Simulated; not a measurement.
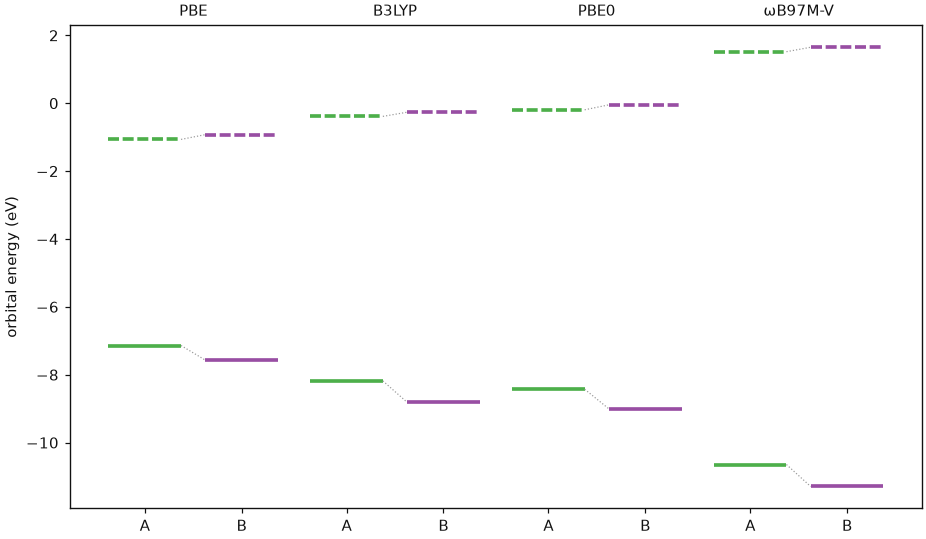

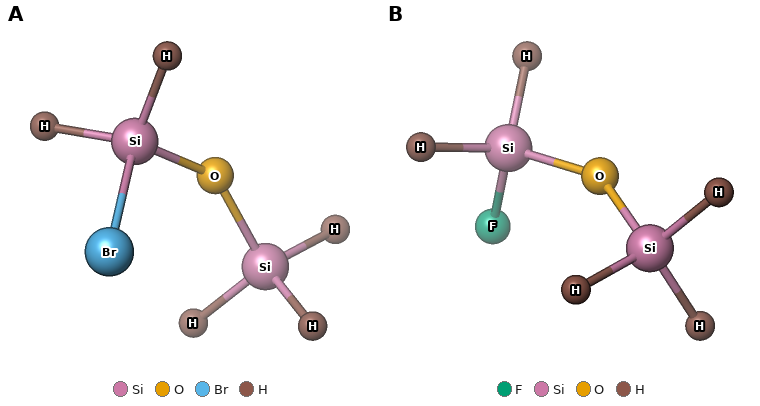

One change: A, Si₂H₅OBr (SMILES [SiH3]O[SiH2]Br), becomes B, Si₂H₅OF (SMILES F[SiH2]O[SiH3]). Br on Si is replaced by F. HOMO (solid) and LUMO (dashed) computed in def2-TZVPP at PBE0-D4/def2-TZVP geometries, both minima by their frequencies, gas phase. Empty levels above zero depend strongly on the basis.

### What does the change do to HOMO and LUMO?

PBE: the HOMO falls by 0.43 eV, the LUMO rises by 0.14 eV, and the separation goes from 6.07 to 6.64 eV. B3LYP: the HOMO falls by 0.63 eV, the LUMO rises by 0.12 eV, and the separation goes from 7.79 to 8.55 eV. PBE0: the HOMO falls by 0.58 eV, the LUMO rises by 0.15 eV, and the separation goes from 8.23 to 8.96 eV. ωB97M-V: the HOMO falls by 0.65 eV, the LUMO rises by 0.13 eV, and the separation goes from 12.16 to 12.94 eV.

### Do the functionals agree on the effect?

They agree on the direction for both levels; the HOMO shift lies between −0.65 and −0.43 eV and the LUMO shift between 0.12 and 0.15 eV, while the separations themselves differ by up to 6.3 eV between functionals.

Caveats: one conformer of each flexible molecule.
